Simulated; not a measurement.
# Single-point calculation, with input and output: Sr8BiTi7O23 (part 2 of 2)

Continued. System: Sr8BiTi7O23 (defect cell, 39 atoms in the cell). Method: DFT, r2SCAN, PAW, plane waves; cutoff 500 eV, 1×1×1 k-mesh, Fermi–Dirac smearing of 0.01 eV.

## Output, continued
```
--- Per-component energies (eV) ---
  E_band       = -1686.555551
  E_kinetic    = 8297.294120
  E_local      = -19210.742995  (includes V_loc(G=0)·N_el)
  E_nonlocal   = 3286.702084
  E_hartree    = 6675.131871
  E_xc         = -3831.042489
  E_vxc        = -4996.763196  (∫ρ·V_xc dr)
  E_paw        = -43480.681702  (= ΣΔE_a)
  E_vpaw       = -2720.128137  (= ΣTr[D̂ρ^β])
  E_aug_tail   = 0.024528  (compensation charges beyond the density's cutoff)
  E_vtau       = 306.796106  (kinetic-family band-sum trace: ∫τ·v_τ [+ j·A + Jᵃ·Aᵃ] dr)
  E_ewald      = -23260.199599
  E_core_change = -2.801586  (= ΣΔE_core)
  E_smearing   = -0.000020  (= −TS)
  E_closure    = -0.000000  (closes the sum)
  Σ components = -71526.315789   (vs F -71526.315789, Δ=0.00e0)
--- Forces (eV/Å), atoms counted from 1 ---
  atom   1  Sr     0.06083785     0.10853107     0.01128762
  atom   2  Sr     0.00579952     0.03484214     0.08253390
  atom   3  Sr     0.05402494    -0.02803307     0.00333955
  atom   4  Sr     0.00865711     0.00230475     0.07182495
  atom   5  Sr    -0.05617896     0.07697609     0.03230484
  atom   6  Sr    -0.03827717     0.02688969     0.04841141
  atom   7  Sr    -0.04633370    -0.03158974    -0.00078232
  atom   8  Sr    -0.03990492    -0.02957123     0.07726400
  atom   9  Bi    -0.00125426     0.01107941     0.12852994
  atom  10  Ti     0.02707174     0.05266888    -0.01556675
  atom  11  Ti     0.01047151     0.00740798     0.01540846
  atom  12  Ti    -0.01385098     0.01542687    -0.04740193
  atom  13  Ti     0.01477748     0.00693216     0.02753711
  atom  14  Ti     0.01482421     0.00526864    -0.03762076
  atom  15  Ti     0.02020795    -0.02078951     0.03481162
  atom  16  Ti     0.00635909     0.00448389    -0.02727303
  atom  17  O     -0.03989978    -0.06055085    -0.08531175
  atom  18  O     -0.01008164    -0.00974326     0.11764699
  atom  19  O      0.00767612     0.02478515    -0.08486227
  atom  20  O     -0.01859870    -0.00743285     0.09467798
  atom  21  O      0.04120659     0.00878729    -0.07386947
  atom  22  O      0.00884269     0.00351955     0.10937907
  atom  23  O      0.01533716     0.00486945    -0.12398757
  atom  24  O      0.13704435     0.01073541    -0.14712517
  atom  25  O      0.06578943    -0.02654906    -0.01222864
  atom  26  O     -0.03114310    -0.03058702    -0.01442248
  atom  27  O      0.04521652    -0.03149393    -0.01839028
  atom  28  O     -0.16400614    -0.12857361     0.00088257
  atom  29  O     -0.06778822    -0.00488817    -0.00324454
  atom  30  O      0.00518115     0.01999010    -0.00950960
  atom  31  O     -0.03094481    -0.03799756     0.00686533
  atom  32  O     -0.04268851     0.13926337    -0.13818507
  atom  33  O      0.00346590     0.06622631    -0.00347066
  atom  34  O      0.08339910    -0.13184199     0.01413102
  atom  35  O     -0.00864826    -0.08583706    -0.00916983
  atom  36  O      0.04210777    -0.00148050    -0.00622164
  atom  37  O     -0.02906416     0.03095858    -0.00475692
  atom  38  O     -0.02662823     0.04740725    -0.01967176
  atom  39  O     -0.01289350    -0.04248336     0.00625420
  max |Σ_I F_I| component: 1.13e-4 eV/Å
--- Band table (eV) ---
  k-point 0 ↑: bands = ["-48.4270", "-48.4110", "-48.3997", "-48.2984", "-48.2912", "-48.2811", "-48.1615", "-23.7807", "-23.7456", "-23.7239", "-23.7124", "-23.6942", "-23.6846", "-23.6803", "-23.6630", "-23.6498", "-23.6332", "-23.6173", "-23.6144", "-23.5839", "-23.5686", "-23.5524", "-23.5491", "-23.5429", "-23.5290", "-23.4993", "-23.4935", "-23.4863", "-23.4625", "-23.4494", "-23.4322", "-23.4150", "-23.3907", "-23.3679", "-23.3593", "-23.3496", "-12.9015", "-12.6975", "-12.6118", "-12.5999",
      "-12.5165", "-8.8706", "-8.5543", "-8.3641", "-8.3528", "-8.1695", "-8.1006", "-7.9781", "-7.7630", "-7.6383", "-7.6209", "-7.5507", "-7.5140", "-7.4793", "-7.4560", "-7.4489", "-7.3883", "-7.3232", "-7.2904", "-7.2742", "-7.2527", "-7.1597", "-7.1398", "-7.0334", "-5.2298", "-5.1659", "-5.0924", "-5.0597", "-4.9642", "-4.9300", "-4.9016", "-4.8764", "-4.8570", "-4.8343", "-4.7946", "-4.7722", "-4.7441", "-4.7109", "-4.6905", "-4.6572",
      "-4.6435", "-4.6206", "-4.5700", "-4.5504", "-4.5137", "-4.4394", "-4.3949", "-4.3817", "0.5784", "5.3075", "5.3932", "5.5480", "5.6899", "5.7463", "5.7749", "5.8950", "5.9302", "5.9371", "5.9589", "6.0120", "6.0766", "6.1238", "6.1421", "6.2753", "6.4183", "6.5443", "6.5642", "6.6758", "6.7188", "6.7593", "6.7742", "6.8712", "6.9290", "7.0082", "7.0252", "7.0670", "7.0875", "7.0981", "7.1492", "7.1641",
      "7.1971", "7.2805", "7.3189", "7.3727", "7.5067", "7.5865", "7.7110", "7.7482", "7.9064", "7.9913", "8.0625", "8.1461", "8.3105", "8.3389", "8.3801", "8.5064", "8.5642", "8.5904", "8.6627", "8.6887", "8.7145", "8.7511", "8.8118", "8.8578", "8.8781", "8.9457", "8.9873", "9.0220", "9.1181", "9.1477", "9.2262", "9.2962", "9.4618", "9.4672", "9.5269", "9.5803", "9.6799", "9.8895", "12.8711", "13.0556",
      "13.1029", "13.3999", "13.5040", "13.5783", "13.7222", "13.9235", "14.0001", "14.0545", "14.0992", "14.1486", "14.1938", "14.2184", "14.2401", "14.3501", "14.4367", "14.4630", "14.5149", "14.5401", "14.7182", "14.7296", "15.5033", "15.5555", "15.7389", "15.7628", "15.9196", "16.0383", "16.2151", "16.3297", "16.7892", "16.8457", "17.0431", "17.1504", "17.2211", "17.7639", "17.8106", "17.8852", "17.9738", "18.0251", "18.0998"]
  k-point 0 ↓: bands = ["-48.3403", "-48.3370", "-48.3072", "-48.1593", "-48.0275", "-48.0064", "-47.8357", "-23.7475", "-23.7027", "-23.6885", "-23.6738", "-23.6576", "-23.6241", "-23.5883", "-23.5726", "-23.5580", "-23.5505", "-23.5355", "-23.5070", "-23.4850", "-23.4768", "-23.4564", "-23.4314", "-23.4148", "-23.4067", "-23.3996", "-23.3649", "-23.3250", "-23.3196", "-23.3032", "-23.2079", "-23.1727", "-23.1536", "-23.1343", "-23.0837", "-22.9319", "-12.9015", "-12.6973", "-12.6114", "-12.5996",
      "-12.5161", "-8.8731", "-8.5559", "-8.3670", "-8.3552", "-8.1720", "-8.1026", "-7.9803", "-7.7648", "-7.6410", "-7.6242", "-7.5523", "-7.5198", "-7.4814", "-7.4620", "-7.4531", "-7.3920", "-7.3276", "-7.2948", "-7.2767", "-7.2566", "-7.1630", "-7.1462", "-7.0364", "-5.2252", "-5.1639", "-5.0903", "-5.0575", "-4.9625", "-4.9288", "-4.9003", "-4.8748", "-4.8559", "-4.8327", "-4.7930", "-4.7707", "-4.7428", "-4.7097", "-4.6895", "-4.6558",
      "-4.6430", "-4.6199", "-4.5694", "-4.5497", "-4.5131", "-4.4386", "-4.3948", "-4.3812", "0.5789", "5.3097", "5.3960", "5.5727", "5.7018", "5.7686", "5.7882", "5.9230", "5.9439", "5.9578", "5.9801", "6.0292", "6.0930", "6.1437", "6.1583", "6.2879", "6.4392", "6.5564", "6.5759", "6.6971", "6.7413", "6.7719", "6.7929", "6.8897", "6.9505", "7.0318", "7.0469", "7.0740", "7.1011", "7.1119", "7.1632", "7.1791",
      "7.2172", "7.2901", "7.3250", "7.3790", "7.5191", "7.5918", "7.7198", "7.7577", "7.9111", "7.9969", "8.0650", "8.1472", "8.3118", "8.3426", "8.3832", "8.5030", "8.5712", "8.5928", "8.6640", "8.6955", "8.7131", "8.7508", "8.8114", "8.8572", "8.8767", "8.9376", "8.9835", "9.0175", "9.1130", "9.1424", "9.2227", "9.2912", "9.4554", "9.4614", "9.5172", "9.5706", "9.6683", "9.8881", "13.2148", "13.2447",
      "13.4018", "13.5000", "13.5605", "13.6681", "13.7771", "14.1115", "14.1960", "14.2793", "14.3005", "14.3468", "14.3778", "14.4275", "14.4993", "14.5176", "14.5407", "14.5733", "14.6111", "14.8913", "14.8984", "15.1395", "15.5316", "15.5860", "15.8035", "15.8288", "15.9749", "16.1098", "16.2955", "16.3945", "16.8328", "16.8869", "17.0706", "17.1925", "17.2479", "17.7997", "17.8377", "17.9088", "17.9890", "18.0452", "18.1144"]
--- Löwdin populations: 39 sites ---
  site symbol       q [e]    m [muB]
     0     Sr      8.2540     0.0007
     1     Sr      8.2548     0.0003
     2     Sr      8.2577     0.0003
     3     Sr      8.2548     0.0003
     4     Sr      8.2560     0.0002
     5     Sr      8.2532     0.0003
     6     Sr      8.2555     0.0004
     7     Sr      8.2525     0.0005
     8     Bi     13.6953     0.0012
     9     Ti     10.8008     0.1208
    10     Ti     10.7171     0.0634
    11     Ti     10.7571     0.2398
    12     Ti     10.7177     0.0507
    13     Ti     10.7559     0.2298
    14     Ti     10.7460     0.1021
    15     Ti     10.8073     0.2884
    16      O      6.8407    -0.0052
    17      O      6.9185    -0.0058
    18      O      6.9198    -0.0086
    19      O      6.9153    -0.0050
    20      O      6.9153    -0.0083
    21      O      6.9783    -0.0056
    22      O      6.9078    -0.0086
    23      O      6.9437    -0.0015
    24      O      6.9333    -0.0071
    25      O      6.9225    -0.0044
    26      O      6.9485    -0.0086
    27      O      6.9434    -0.0012
    28      O      6.9415    -0.0043
    29      O      6.9362    -0.0033
    30      O      6.9377    -0.0085
    31      O      6.9504    -0.0018
    32      O      6.9425    -0.0071
    33      O      6.9367    -0.0020
    34      O      6.9342    -0.0047
    35      O      6.9174    -0.0037
    36      O      6.9554    -0.0069
    37      O      6.9331    -0.0033
    38      O      6.9290    -0.0091
  spilling = 0.008085 (of n_electrons = 317.000000)
```

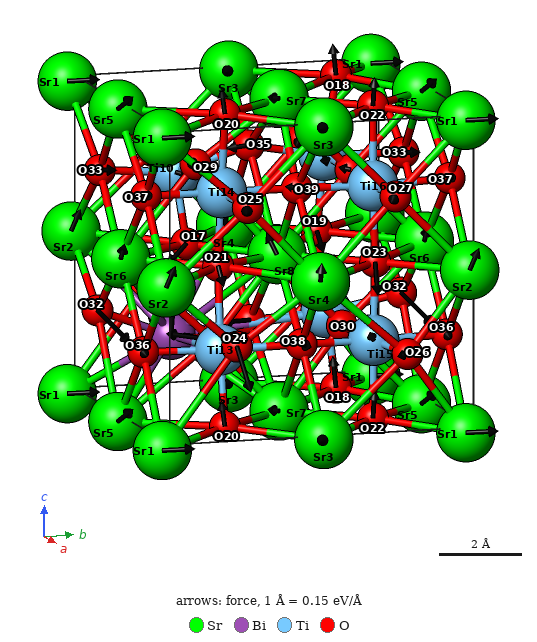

Figure 1. Forces on the atoms as black arrows (ball-and-stick view of the cell of the calculation, seen slightly off an axis; atoms are numbered from 1 in the order of the input). The largest act on O28 (0.21 eV/Å); O24, O32 (0.20 eV/Å); O34 (0.16 eV/Å); Bi9 (0.13 eV/Å), among others. 

## Key numbers

| quantity | value |
| --- | --- |
| outcome | converged |
| electrons treated | 317 |
| free energy | −71526.3158 eV |
| Fermi energy | 12.963 eV |
| net moment of the cell | 1.00 μB |
| largest force (length of the vector) | 0.208 eV/Å |
| wall time | 25 s (CPU time 3 min) |
| peak memory | 2.4 GiB |

The program warns: no lower state was ruled out. Spin–orbit coupling is left out, which matters for Bi. The k-point mesh may be coarse for a cell of this size, so the results may not be converged.

Hardware used: 8 threads of Intel Xeon Platinum 8488C. The host was shared, and the program was a development build.
